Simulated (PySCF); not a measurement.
**C₁₇H₁₂: excited-state calculation**

- system: C₁₇H₁₂, SMILES C1=c2c(c3ccccc3c3ccccc23)=CC1
- method: TDDFT HSE06/LANL2DZ, vertical, gas phase, core orbitals frozen in the response, virtual orbitals cut by energy (PySCF 2.14.0)

The geometry comes from this level: GFN2-xTB.

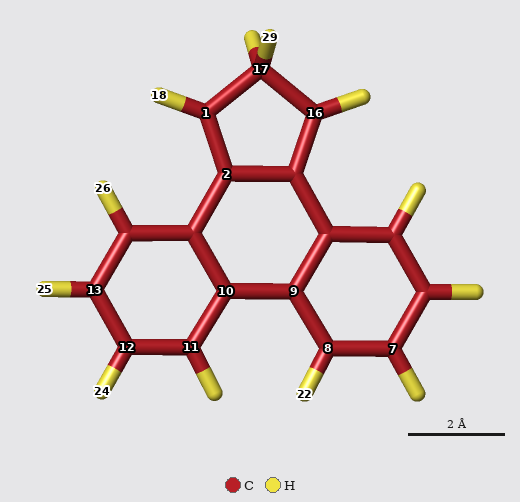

*The input geometry (stick view, seen at a tilt; atoms are numbered from 1 in the order of the input).*

Bond lengths as drawn: C–C 1.35 to 1.49 Å and C–H 1.07 to 1.09 Å.

**Input file**
```
{"job": {"kind": "uv", "basis": "LANL2DZ", "grid": 1, "kgrid": 0, "vcut": 0.3, "nstates": 1, "ntriplets": 0, "tda": false, "delta": [], "pop": false, "xc": "HSE06"}, "charge": 0, "multiplicity": 1}
C      2.729816    -0.841307    -0.454206
C      1.424488    -0.558940    -0.250522
C      1.274030     0.881913    -0.073122
C     -0.034450     1.448892     0.161448
C     -0.193881     2.824088     0.332979
C     -1.436279     3.375951     0.556659
C     -2.546094     2.546512     0.613345
C     -2.403742     1.184571     0.447146
C     -1.156787     0.595700     0.217794
C     -1.005326    -0.852346     0.041923
C     -2.100406    -1.719944     0.092993
C     -1.957923    -3.082142    -0.072633
C     -0.704180    -3.629826    -0.298706
C      0.393249    -2.798958    -0.355999
C      0.265476    -1.419895    -0.189311
C      2.489103     1.464141    -0.171186
C      3.522131     0.420109    -0.422540
H      3.181882    -1.801385    -0.619459
H      0.676567     3.460509     0.285675
H     -1.543448     4.442716     0.687051
H     -3.526192     2.965745     0.788966
H     -3.292856     0.577058     0.497882
H     -3.092745    -1.335673     0.266765
H     -2.827145    -3.722122    -0.025911
H     -0.588503    -4.695709    -0.430093
H      1.373604    -3.214790    -0.530689
H      2.731916     2.507262    -0.090467
H      4.282019     0.403346     0.363427
H      4.053733     0.591297    -1.362694
```

The first line tells a small driver script what to run in PySCF; the rest is the geometry in Å.

Hardware: 1 CPU thread, shared host.

Launched with:
```bash
OMP_NUM_THREADS=1 python <driver script> task.json out
```

**The program's output**
```
start: PBE on a coarse grid of 24543 points
cycle   1  E = -654.0256739296  dE =  3.015e+00  |g| = 5.998e-01  |ddm| = 1.233e+01
cycle   2  E = -653.9648610374  dE =  6.081e-02  |g| = 7.602e-01  |ddm| = 3.467e+00
cycle   3  E = -654.1441711957  dE = -1.793e-01  |g| = 1.051e-01  |ddm| = 2.989e+00
cycle   4  E = -654.1461519048  dE = -1.981e-03  |g| = 6.580e-02  |ddm| = 2.889e-01
cycle   5  E = -654.1474764757  dE = -1.325e-03  |g| = 1.884e-02  |ddm| = 3.201e-01
cycle   6  E = -654.1475715723  dE = -9.510e-05  |g| = 4.818e-03  |ddm| = 4.604e-02
final grid: 107510 points
cycle   7  E = -654.2161606286  dE = -3.435e-03  |g| = 3.886e-02  |ddm| = 2.504e+00
cycle   8  E = -654.2158539819  dE =  3.066e-04  |g| = 4.944e-02  |ddm| = 2.979e-01
cycle   9  E = -654.2165617245  dE = -7.077e-04  |g| = 1.810e-02  |ddm| = 2.563e-01
cycle  10  E = -654.2166552573  dE = -9.353e-05  |g| = 1.558e-03  |ddm| = 4.435e-02
cycle  11  E = -654.2166550613  dE =  1.960e-07  |g| = 1.206e-03  |ddm| = 7.672e-03
cycle  12  E = -654.2166539275  dE =  1.134e-06  |g| = 9.184e-05  |ddm| = 3.627e-03
converged SCF energy = -654.2166539275

Static polarisability (au): isotropic 157.188, principal 49.945 209.964 211.655

Singlet excitations
state   eV       nm        f      main configurations
  1   3.7510    330.5   0.06499   H->L 0.91
```

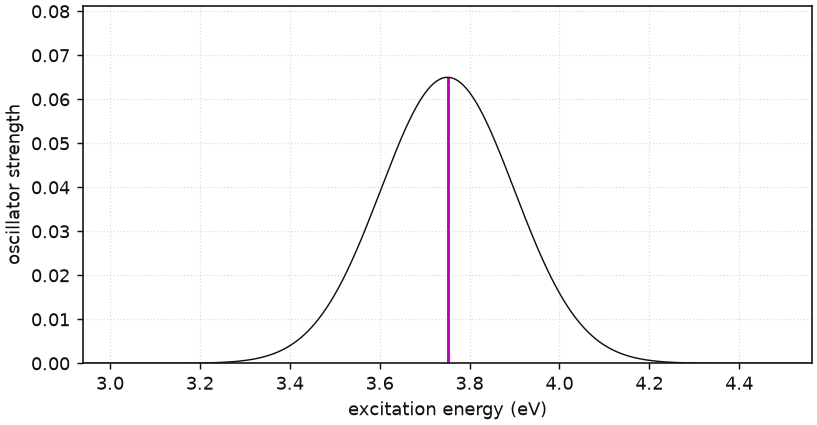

*Computed excitations as sticks (degenerate states added up, dark ones marked on the axis), with a Gaussian envelope of 0.35 eV full width at half maximum, scaled to the tallest.*

Of the 1 states the lowest lies at 3.75 eV (f = 0.065); the strongest line is at 3.75 eV, or 331 nm (f = 0.065).

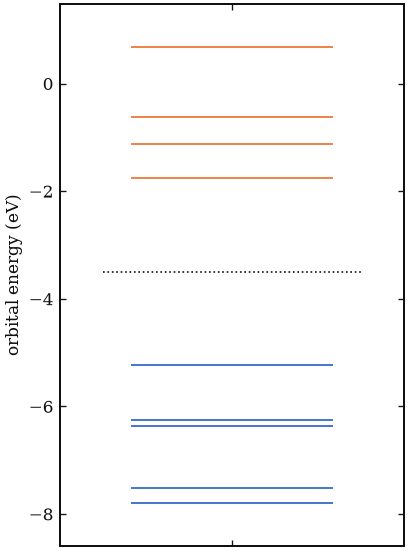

*Orbital energies near the frontier; the dotted line parts filled from empty levels, and levels within 0.02 eV of each other stand side by side.*

Highest filled −5.24 eV, lowest empty −1.75 eV, 3.49 eV apart.

**Summary**

```csv
quantity,value
outcome,converged
total energy,−654.216654 hartree
HOMO,−5.24 eV
LUMO,−1.75 eV
dipole moment,0.70 D
mean polarisability,157.19 a.u.
lowest excitation,3.75 eV
wall time,13 s
peak memory,0.69 GiB
```

Settings chosen away from the usual ones: HSE06/LANL2DZ; 1 states, virtual cutoff 0.3.

Hardware: one thread of Arm Neoverse V2. The machine was shared with other jobs.
